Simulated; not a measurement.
The radium ion Ra²⁺ in the configuration [Rn]. It is put inside a hard spherical wall of varying radius. Theory: scalar-relativistic Kohn-Sham, LDA (Slater exchange, VWN5 correlation), spin-polarised, spherical densities, point nucleus (computed with the in-house radial solver). Wanted, and plotted below: the pressure on the wall (left axis) and the energy above the free species (right axis).

The pressure grows from 0.28 GPa at 6 bohr through 230 GPa at 3.5 bohr to 240000 GPa at 1.5 bohr, and the energy above the free species from 0.0491 eV through 15.1 eV to 2029 eV. The pressure is −dE/dV with V = 4πR³/3.

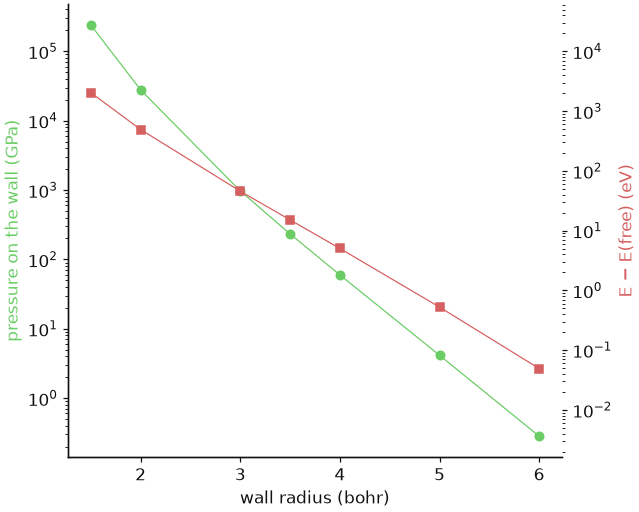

Cost: 11 timed runs behind this needed 0.25 to 0.3 s of wall time each (median 0.28 s), on one thread (processor not recorded).
